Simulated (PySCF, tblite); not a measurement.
# C11H17N2+, a complex of two parts: infrared bands, NMR shifts and interaction energy, part 3 of 4

tblite 0.8.0 and PySCF 2.14.0. Atoms count from 0, parts from 1.

## 5. Interaction energy: PBE0-D3(BJ)/def2-SVP

Job settings and geometry (Å):

```
{"job": {"kind": "inter", "xc": "PBE0", "basis": "def2-SVP", "disp": "d3bj", "pairs": false}, "charge": 1, "multiplicity": 1, "parts": [{"atoms": "0-12", "charge": 0, "multiplicity": 1}, {"atoms": "13-29", "charge": 1, "multiplicity": 1}]}
N      2.176054     0.524340     1.858069
C      1.187737     0.392002     1.283338
C     -0.015292     0.229357     0.581338
C     -0.452879    -1.054823     0.243564
C     -1.637568    -1.205835    -0.449405
C     -2.384567    -0.092305    -0.805574
C     -1.949723     1.181642    -0.469693
C     -0.767529     1.352016     0.223011
H      0.136497    -1.914852     0.525693
H     -1.980240    -2.194416    -0.712984
H     -3.309503    -0.217837    -1.347115
H     -2.534528     2.044303    -0.748990
H     -0.419683     2.339232     0.489301
C      3.959294     1.669915     4.182679
N      5.029110     0.896898     3.528738
C      5.186936     1.374651     2.144177
C      4.644604    -0.524797     3.503492
C      6.292188     1.063194     4.264939
H      3.813847     1.324227     5.203947
H      3.032102     1.536953     3.625454
H      4.215302     2.727336     4.202441
H      5.966006     0.810153     1.636373
H      5.455483     2.428964     2.136767
H      4.245210     1.242108     1.611826
H      5.412622    -1.115042     3.007804
H      3.706237    -0.630105     2.959183
H      4.512959    -0.898545     4.516933
H      6.582201     2.112411     4.284897
H      7.085636     0.491908     3.786363
H      6.180632     0.713274     5.289812
```

Level: PBE0-D3(BJ)/def2-SVP interaction energy, counterpoise and uncorrected, gas phase.

The program printed:

```text
part 1, own basis, geometry of the cluster
coarse grid: 11768 points
cycle   1  E = -323.7739890152  dE =  1.390e+00  |g| = 4.246e-01  |ddm| = 4.812e+00
cycle   2  E = -323.6486967181  dE =  1.253e-01  |g| = 8.714e-01  |ddm| = 1.219e+00
cycle   3  E = -323.8184949758  dE = -1.698e-01  |g| = 1.113e-01  |ddm| = 7.408e-01
cycle   4  E = -323.8215255524  dE = -3.031e-03  |g| = 3.384e-02  |ddm| = 1.694e-01
cycle   5  E = -323.8217980873  dE = -2.725e-04  |g| = 8.824e-03  |ddm| = 5.856e-02
cycle   6  E = -323.8218186030  dE = -2.052e-05  |g| = 1.697e-03  |ddm| = 1.214e-02
cycle   7  E = -323.8218192059  dE = -6.029e-07  |g| = 6.603e-04  |ddm| = 2.470e-03
final grid: 116312 points
cycle   8  E = -323.8679404370  dE = -2.200e-05  |g| = 6.070e-03  |ddm| = 3.482e-02
cycle   9  E = -323.8679398293  dE =  6.078e-07  |g| = 6.388e-03  |ddm| = 1.702e-02
cycle  10  E = -323.8679506247  dE = -1.080e-05  |g| = 9.929e-04  |ddm| = 9.458e-03
cycle  11  E = -323.8679508899  dE = -2.651e-07  |g| = 3.618e-04  |ddm| = 1.647e-03
cycle  12  E = -323.8679509206  dE = -3.077e-08  |g| = 1.170e-04  |ddm| = 4.509e-04
cycle  13  E = -323.8679509234  dE = -2.782e-09  |g| = 4.162e-05  |ddm| = 1.216e-04
cycle  14  E = -323.8679509238  dE = -3.948e-10  |g| = 7.703e-06  |ddm| = 3.934e-05
converged SCF energy = -323.8679509238

part 2, own basis, geometry of the cluster
coarse grid: 12848 points
cycle   1  E = -213.6672105724  dE =  6.174e-01  |g| = 4.342e-01  |ddm| = 3.685e+00
cycle   2  E = -213.6335625933  dE =  3.365e-02  |g| = 6.181e-01  |ddm| = 7.989e-01
cycle   3  E = -213.7080718626  dE = -7.451e-02  |g| = 2.614e-02  |ddm| = 4.048e-01
cycle   4  E = -213.7081840822  dE = -1.122e-04  |g| = 1.499e-02  |ddm| = 3.627e-02
cycle   5  E = -213.7082404910  dE = -5.641e-05  |g| = 3.090e-03  |ddm| = 1.577e-02
cycle   6  E = -213.7082428921  dE = -2.401e-06  |g| = 6.413e-05  |ddm| = 3.238e-03
final grid: 120288 points
cycle   7  E = -213.7363137240  dE = -4.251e-05  |g| = 8.582e-03  |ddm| = 2.971e-02
cycle   8  E = -213.7363125469  dE =  1.177e-06  |g| = 8.892e-03  |ddm| = 1.578e-02
cycle   9  E = -213.7363331594  dE = -2.061e-05  |g| = 4.375e-04  |ddm| = 8.139e-03
cycle  10  E = -213.7363331896  dE = -3.020e-08  |g| = 2.426e-04  |ddm| = 4.817e-04
cycle  11  E = -213.7363332012  dE = -1.162e-08  |g| = 2.134e-05  |ddm| = 1.718e-04
cycle  12  E = -213.7363332013  dE = -9.328e-11  |g| = 2.175e-06  |ddm| = 2.397e-05
converged SCF energy = -213.7363332013

part 1, own basis, relaxed alone
coarse grid: 11768 points
cycle   1  E = -323.7736120617  dE =  1.390e+00  |g| = 4.303e-01  |ddm| = 4.809e+00
cycle   2  E = -323.6467593017  dE =  1.269e-01  |g| = 8.785e-01  |ddm| = 1.228e+00
cycle   3  E = -323.8191245126  dE = -1.724e-01  |g| = 1.108e-01  |ddm| = 7.470e-01
cycle   4  E = -323.8221309900  dE = -3.006e-03  |g| = 3.395e-02  |ddm| = 1.679e-01
cycle   5  E = -323.8224049285  dE = -2.739e-04  |g| = 9.007e-03  |ddm| = 5.773e-02
cycle   6  E = -323.8224260367  dE = -2.111e-05  |g| = 1.803e-03  |ddm| = 1.203e-02
cycle   7  E = -323.8224267215  dE = -6.849e-07  |g| = 7.237e-04  |ddm| = 2.738e-03
final grid: 116312 points
cycle   8  E = -323.8682011828  dE = -2.284e-05  |g| = 6.051e-03  |ddm| = 4.227e-02
cycle   9  E = -323.8682001260  dE =  1.057e-06  |g| = 6.476e-03  |ddm| = 1.694e-02
cycle  10  E = -323.8682113221  dE = -1.120e-05  |g| = 1.019e-03  |ddm| = 9.532e-03
cycle  11  E = -323.8682116136  dE = -2.915e-07  |g| = 3.294e-04  |ddm| = 1.681e-03
cycle  12  E = -323.8682116398  dE = -2.615e-08  |g| = 1.138e-04  |ddm| = 4.408e-04
cycle  13  E = -323.8682116422  dE = -2.485e-09  |g| = 4.643e-05  |ddm| = 1.171e-04
cycle  14  E = -323.8682116427  dE = -4.732e-10  |g| = 8.329e-06  |ddm| = 4.138e-05
converged SCF energy = -323.8682116427

part 2, own basis, relaxed alone
coarse grid: 12848 points
cycle   1  E = -213.6665712916  dE =  6.074e-01  |g| = 4.381e-01  |ddm| = 3.685e+00
cycle   2  E = -213.6318937030  dE =  3.468e-02  |g| = 6.251e-01  |ddm| = 8.042e-01
cycle   3  E = -213.7081430577  dE = -7.625e-02  |g| = 2.604e-02  |ddm| = 4.088e-01
cycle   4  E = -213.7082541268  dE = -1.111e-04  |g| = 1.500e-02  |ddm| = 3.616e-02
cycle   5  E = -213.7083106139  dE = -5.649e-05  |g| = 3.107e-03  |ddm| = 1.578e-02
cycle   6  E = -213.7083130428  dE = -2.429e-06  |g| = 6.425e-05  |ddm| = 3.246e-03
final grid: 120288 points
cycle   7  E = -213.7363308188  dE = -4.278e-05  |g| = 8.700e-03  |ddm| = 2.903e-02
cycle   8  E = -213.7363295408  dE =  1.278e-06  |g| = 9.024e-03  |ddm| = 1.595e-02
cycle   9  E = -213.7363507805  dE = -2.124e-05  |g| = 4.476e-04  |ddm| = 8.259e-03
cycle  10  E = -213.7363508124  dE = -3.193e-08  |g| = 2.445e-04  |ddm| = 4.867e-04
cycle  11  E = -213.7363508242  dE = -1.181e-08  |g| = 2.083e-05  |ddm| = 1.727e-04
cycle  12  E = -213.7363508243  dE = -8.760e-11  |g| = 9.331e-07  |ddm| = 2.270e-05
converged SCF energy = -213.7363508243

cluster
final grid: 236600 points
cycle   1  E = -537.6252767307  dE = -1.175e-02  |g| = 1.371e-01  |ddm| = 7.189e-01
cycle   2  E = -537.6083839029  dE =  1.689e-02  |g| = 3.070e-01  |ddm| = 3.698e-01
cycle   3  E = -537.6296477864  dE = -2.126e-02  |g| = 2.520e-02  |ddm| = 2.304e-01
cycle   4  E = -537.6298107742  dE = -1.630e-04  |g| = 7.387e-03  |ddm| = 3.816e-02
cycle   5  E = -537.6298254308  dE = -1.466e-05  |g| = 1.670e-03  |ddm| = 9.300e-03
cycle   6  E = -537.6298260329  dE = -6.021e-07  |g| = 6.892e-04  |ddm| = 2.361e-03
cycle   7  E = -537.6298261569  dE = -1.241e-07  |g| = 1.462e-04  |ddm| = 8.645e-04
cycle   8  E = -537.6298261624  dE = -5.506e-09  |g| = 3.690e-05  |ddm| = 2.261e-04
cycle   9  E = -537.6298261628  dE = -3.452e-10  |g| = 1.321e-05  |ddm| = 4.937e-05
converged SCF energy = -537.6298261628

part 1 in the basis of the cluster
final grid: 236600 points
cycle   1  E = -323.8707797715  dE = -2.838e-03  |g| = 1.189e-02  |ddm| = 3.585e-01
cycle   2  E = -323.8707493862  dE =  3.039e-05  |g| = 1.970e-02  |ddm| = 3.658e-02
cycle   3  E = -323.8708347419  dE = -8.536e-05  |g| = 4.611e-03  |ddm| = 1.800e-02
cycle   4  E = -323.8708386342  dE = -3.892e-06  |g| = 2.007e-03  |ddm| = 6.484e-03
cycle   5  E = -323.8708397196  dE = -1.085e-06  |g| = 6.978e-04  |ddm| = 3.220e-03
cycle   6  E = -323.8708398507  dE = -1.311e-07  |g| = 9.194e-05  |ddm| = 7.957e-04
cycle   7  E = -323.8708398528  dE = -2.069e-09  |g| = 2.143e-05  |ddm| = 1.146e-04
cycle   8  E = -323.8708398529  dE = -1.309e-10  |g| = 4.606e-06  |ddm| = 3.269e-05
converged SCF energy = -323.8708398529

part 2 in the basis of the cluster
final grid: 236600 points
cycle   1  E = -213.7365363785  dE = -2.052e-04  |g| = 1.109e-03  |ddm| = 9.861e-02
cycle   2  E = -213.7365369490  dE = -5.706e-07  |g| = 3.375e-04  |ddm| = 4.442e-03
cycle   3  E = -213.7365369444  dE =  4.640e-09  |g| = 3.914e-04  |ddm| = 6.130e-04
cycle   4  E = -213.7365369759  dE = -3.154e-08  |g| = 2.771e-05  |ddm| = 2.815e-04
cycle   5  E = -213.7365369761  dE = -1.617e-10  |g| = 5.052e-06  |ddm| = 2.772e-05
converged SCF energy = -213.7365369761

Interaction energy (kcal/mol)
  counterpoise      -15.950
  uncorrected       -17.898
  dispersion part    -1.863
  deformation         0.154
  binding           -15.795

Decomposition of the uncorrected value (kcal/mol)
  electrostatic     -18.539
  Pauli              12.730
  orbital           -10.225
  dispersion         -1.863

Charge of each part in the cluster: 0.044 0.956
```

Wall time 98 s (1 thread of Arm Neoverse V2, shared host); peak memory 1 GiB.

Contacts at this geometry (a selection, picked against the atoms' radii; other short pairs can be missing):

| atoms | distance (Å) | kind (by distance and angle) | angle (°) |
| --- | --- | --- | --- |
| H23···N0 | 2.20 | weak hydrogen bond | 143 |
| H19···N0 | 2.21 | weak hydrogen bond | 143 |
| H25···N0 | 2.21 | weak hydrogen bond | 143 |

The decomposition goes in steps from the parts' own densities: electrostatics between them unchanged, then the rise on making their orbitals orthogonal (called Pauli here; it holds the exchange-correlation between the parts too, so it can be small or negative at long range), then orbital relaxation, then the dispersion term. Charges of the parts share the cluster's density out in proportion to the parts' own densities.

The SCF energies in the log hold no dispersion term; the tabulated energies do.

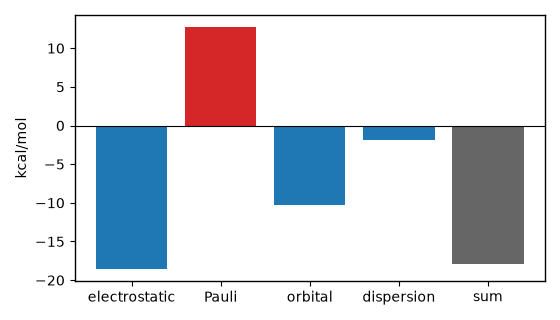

The terms of the uncorrected interaction energy.

The parts:

| part | SMILES | deformation (kcal/mol) | HOMO alone (eV) | charge in the cluster (e) |
| --- | --- | --- | --- | --- |
| 1 | N#Cc1ccccc1 | 0.16 | -7.78 | 0.044 |
| 2 | C[N+](C)(C)C | 0.00 | -16.01 | 0.956 |

## 6. Counterpoise and decomposition: BLYP-D3(BJ)/def2-SVP

Same as in step 5 but for these lines:

```diff
@@ -1,2 +1,2 @@
-{"job": {"kind": "inter", "xc": "PBE0", "basis": "def2-SVP", "disp": "d3bj", "pairs": false}, "charge": 1, "multiplicity": 1, "parts": [{"atoms": "0-12", "charge": 0, "multiplicity": 1}, {"atoms": "13-29", "charge": 1, "multiplicity": 1}]}
+{"job": {"kind": "inter", "xc": "BLYP", "basis": "def2-SVP", "disp": "d3bj"}, "charge": 1, "multiplicity": 1, "parts": [{"atoms": "0-12", "charge": 0, "multiplicity": 1}, {"atoms": "13-29", "charge": 1, "multiplicity": 1}]}
 N      2.176054     0.524340     1.858069
```

Level: BLYP-D3(BJ)/def2-SVP interaction energy, counterpoise and uncorrected, gas phase.

The program printed:

```text
part 1, own basis, geometry of the cluster
coarse grid: 11768 points
cycle   1  E = -323.9660932567  dE =  1.107e+00  |g| = 5.447e-01  |ddm| = 5.539e+00
cycle   2  E = -323.6997387609  dE =  2.664e-01  |g| = 1.195e+00  |ddm| = 1.852e+00
cycle   3  E = -324.0106201463  dE = -3.109e-01  |g| = 3.860e-01  |ddm| = 1.270e+00
cycle   4  E = -324.0472989289  dE = -3.668e-02  |g| = 5.475e-02  |ddm| = 4.174e-01
cycle   5  E = -324.0479106517  dE = -6.117e-04  |g| = 2.512e-02  |ddm| = 1.249e-01
cycle   6  E = -324.0480676576  dE = -1.570e-04  |g| = 1.166e-02  |ddm| = 4.624e-02
cycle   7  E = -324.0481061504  dE = -3.849e-05  |g| = 3.395e-03  |ddm| = 1.729e-02
cycle   8  E = -324.0481089468  dE = -2.796e-06  |g| = 1.093e-03  |ddm| = 4.760e-03
final grid: 116312 points
cycle   9  E = -324.1236595015  dE = -3.629e-05  |g| = 7.740e-03  |ddm| = 5.138e-02
cycle  10  E = -324.1236378068  dE =  2.169e-05  |g| = 1.176e-02  |ddm| = 2.787e-02
cycle  11  E = -324.1236740541  dE = -3.625e-05  |g| = 2.840e-03  |ddm| = 1.851e-02
cycle  12  E = -324.1236765043  dE = -2.450e-06  |g| = 6.874e-04  |ddm| = 4.104e-03
cycle  13  E = -324.1236765896  dE = -8.526e-08  |g| = 3.774e-04  |ddm| = 9.138e-04
cycle  14  E = -324.1236766207  dE = -3.113e-08  |g| = 9.831e-05  |ddm| = 3.603e-04
cycle  15  E = -324.1236766230  dE = -2.271e-09  |g| = 1.333e-05  |ddm| = 9.021e-05
cycle  16  E = -324.1236766230  dE = -3.070e-11  |g| = 7.514e-06  |ddm| = 2.240e-05
converged SCF energy = -324.1236766230

part 2, own basis, geometry of the cluster
coarse grid: 12848 points
cycle   1  E = -213.7484891744  dE =  4.184e-01  |g| = 5.018e-01  |ddm| = 3.837e+00
cycle   2  E = -213.6652580887  dE =  8.323e-02  |g| = 8.234e-01  |ddm| = 9.879e-01
cycle   3  E = -213.8052741151  dE = -1.400e-01  |g| = 9.370e-02  |ddm| = 5.660e-01
cycle   4  E = -213.8068419886  dE = -1.568e-03  |g| = 4.093e-02  |ddm| = 1.102e-01
cycle   5  E = -213.8072632207  dE = -4.212e-04  |g| = 5.396e-03  |ddm| = 4.378e-02
cycle   6  E = -213.8072707614  dE = -7.541e-06  |g| = 1.347e-04  |ddm| = 5.392e-03
final grid: 120288 points
cycle   7  E = -213.8528048340  dE = -5.918e-05  |g| = 1.088e-02  |ddm| = 3.960e-02
cycle   8  E = -213.8527699684  dE =  3.487e-05  |g| = 1.580e-02  |ddm| = 2.404e-02
cycle   9  E = -213.8528362380  dE = -6.627e-05  |g| = 4.727e-04  |ddm| = 1.466e-02
cycle  10  E = -213.8528362795  dE = -4.152e-08  |g| = 2.818e-04  |ddm| = 6.523e-04
cycle  11  E = -213.8528362952  dE = -1.563e-08  |g| = 3.374e-05  |ddm| = 2.095e-04
cycle  12  E = -213.8528362954  dE = -2.191e-10  |g| = 5.597e-06  |ddm| = 2.804e-05
converged SCF energy = -213.8528362954

part 1, own basis, relaxed alone
coarse grid: 11768 points
cycle   1  E = -323.9650660919  dE =  1.108e+00  |g| = 5.513e-01  |ddm| = 5.544e+00
cycle   2  E = -323.6912646017  dE =  2.738e-01  |g| = 1.211e+00  |ddm| = 1.869e+00
cycle   3  E = -324.0119418312  dE = -3.207e-01  |g| = 3.814e-01  |ddm| = 1.284e+00
cycle   4  E = -324.0478008834  dE = -3.586e-02  |g| = 5.472e-02  |ddm| = 4.146e-01
cycle   5  E = -324.0484209234  dE = -6.200e-04  |g| = 2.451e-02  |ddm| = 1.231e-01
cycle   6  E = -324.0485715906  dE = -1.507e-04  |g| = 1.075e-02  |ddm| = 4.381e-02
cycle   7  E = -324.0486034985  dE = -3.191e-05  |g| = 3.370e-03  |ddm| = 1.621e-02
cycle   8  E = -324.0486062627  dE = -2.764e-06  |g| = 1.088e-03  |ddm| = 4.687e-03
final grid: 116312 points
cycle   9  E = -324.1236863949  dE = -4.001e-05  |g| = 7.693e-03  |ddm| = 6.862e-02
cycle  10  E = -324.1236636592  dE =  2.274e-05  |g| = 1.181e-02  |ddm| = 2.801e-02
cycle  11  E = -324.1237008805  dE = -3.722e-05  |g| = 2.756e-03  |ddm| = 1.869e-02
cycle  12  E = -324.1237032961  dE = -2.416e-06  |g| = 5.560e-04  |ddm| = 4.096e-03
cycle  13  E = -324.1237033537  dE = -5.760e-08  |g| = 3.236e-04  |ddm| = 8.342e-04
cycle  14  E = -324.1237033742  dE = -2.052e-08  |g| = 1.144e-04  |ddm| = 3.028e-04
cycle  15  E = -324.1237033772  dE = -2.995e-09  |g| = 1.401e-05  |ddm| = 9.799e-05
cycle  16  E = -324.1237033773  dE = -3.479e-11  |g| = 7.547e-06  |ddm| = 2.409e-05
converged SCF energy = -324.1237033773

part 2, own basis, relaxed alone
coarse grid: 12848 points
cycle   1  E = -213.7481334778  dE =  4.107e-01  |g| = 5.050e-01  |ddm| = 3.835e+00
cycle   2  E = -213.6630041284  dE =  8.513e-02  |g| = 8.314e-01  |ddm| = 9.923e-01
cycle   3  E = -213.8055578423  dE = -1.426e-01  |g| = 9.422e-02  |ddm| = 5.701e-01
cycle   4  E = -213.8071462254  dE = -1.588e-03  |g| = 4.121e-02  |ddm| = 1.109e-01
cycle   5  E = -213.8075739808  dE = -4.278e-04  |g| = 5.471e-03  |ddm| = 4.410e-02
cycle   6  E = -213.8075817375  dE = -7.757e-06  |g| = 1.326e-04  |ddm| = 5.456e-03
final grid: 120288 points
cycle   7  E = -213.8530938398  dE = -5.876e-05  |g| = 1.119e-02  |ddm| = 3.914e-02
cycle   8  E = -213.8530568242  dE =  3.702e-05  |g| = 1.627e-02  |ddm| = 2.473e-02
cycle   9  E = -213.8531270737  dE = -7.025e-05  |g| = 4.959e-04  |ddm| = 1.508e-02
cycle  10  E = -213.8531271202  dE = -4.656e-08  |g| = 2.889e-04  |ddm| = 6.794e-04
cycle  11  E = -213.8531271367  dE = -1.648e-08  |g| = 3.254e-05  |ddm| = 2.143e-04
cycle  12  E = -213.8531271369  dE = -2.099e-10  |g| = 2.767e-06  |ddm| = 2.424e-05
converged SCF energy = -213.8531271369

cluster
final grid: 236600 points
cycle   1  E = -537.9886859419  dE = -7.456e-03  |g| = 2.075e-01  |ddm| = 9.798e-01
cycle   2  E = -537.8771871552  dE =  1.115e-01  |g| = 7.113e-01  |ddm| = 7.934e-01
cycle   3  E = -537.9994644418  dE = -1.223e-01  |g| = 5.676e-02  |ddm| = 5.624e-01
cycle   4  E = -538.0003624786  dE = -8.980e-04  |g| = 2.377e-02  |ddm| = 9.997e-02
cycle   5  E = -538.0005083634  dE = -1.459e-04  |g| = 5.061e-03  |ddm| = 2.585e-02
cycle   6  E = -538.0005140710  dE = -5.708e-06  |g| = 2.048e-03  |ddm| = 7.467e-03
cycle   7  E = -538.0005151077  dE = -1.037e-06  |g| = 4.938e-04  |ddm| = 2.587e-03
cycle   8  E = -538.0005151792  dE = -7.143e-08  |g| = 1.075e-04  |ddm| = 8.015e-04
cycle   9  E = -538.0005151817  dE = -2.553e-09  |g| = 4.118e-05  |ddm| = 1.336e-04
cycle  10  E = -538.0005151822  dE = -4.457e-10  |g| = 9.185e-06  |ddm| = 5.790e-05
converged SCF energy = -538.0005151822

part 1 in the basis of the cluster
final grid: 236600 points
cycle   1  E = -324.1282598698  dE = -4.596e-03  |g| = 2.109e-02  |ddm| = 5.308e-01
cycle   2  E = -324.1275839747  dE =  6.759e-04  |g| = 5.729e-02  |ddm| = 7.779e-02
cycle   3  E = -324.1283461787  dE = -7.622e-04  |g| = 1.220e-02  |ddm| = 5.153e-02
cycle   4  E = -324.1283807473  dE = -3.457e-05  |g| = 3.033e-03  |ddm| = 1.483e-02
cycle   5  E = -324.1283833025  dE = -2.555e-06  |g| = 1.017e-03  |ddm| = 4.972e-03
cycle   6  E = -324.1283835586  dE = -2.562e-07  |g| = 3.729e-04  |ddm| = 1.276e-03
cycle   7  E = -324.1283835952  dE = -3.652e-08  |g| = 7.145e-05  |ddm| = 4.626e-04
cycle   8  E = -324.1283835965  dE = -1.282e-09  |g| = 2.336e-05  |ddm| = 1.094e-04
cycle   9  E = -324.1283835966  dE = -1.415e-10  |g| = 4.909e-06  |ddm| = 3.205e-05
converged SCF energy = -324.1283835966

part 2 in the basis of the cluster
final grid: 236600 points
cycle   1  E = -213.8530737854  dE = -2.376e-04  |g| = 5.668e-04  |ddm| = 1.041e-01
cycle   2  E = -213.8530738313  dE = -4.595e-08  |g| = 5.103e-04  |ddm| = 1.742e-03
cycle   3  E = -213.8530738779  dE = -4.658e-08  |g| = 2.723e-04  |ddm| = 6.016e-04
cycle   4  E = -213.8530738925  dE = -1.463e-08  |g| = 3.240e-05  |ddm| = 2.035e-04
cycle   5  E = -213.8530738927  dE = -2.184e-10  |g| = 9.243e-06  |ddm| = 3.547e-05
converged SCF energy = -213.8530738927

Interaction energy (kcal/mol)
  counterpoise      -15.496
  uncorrected       -18.607
  dispersion part    -3.538
  deformation         0.140
  binding           -15.357

Decomposition of the uncorrected value (kcal/mol)
  electrostatic     -18.390
  Pauli              15.422
  orbital           -12.102
  dispersion         -3.538

Charge of each part in the cluster: 0.048 0.952
```

Run time: 1.7 min. Hardware: 1 thread of Arm Neoverse V2, shared host; peak memory 0.98 GiB.

In short: -15.50 kcal/mol with counterpoise, basis-set superposition error 3.11.

[end of part 3 of 4]
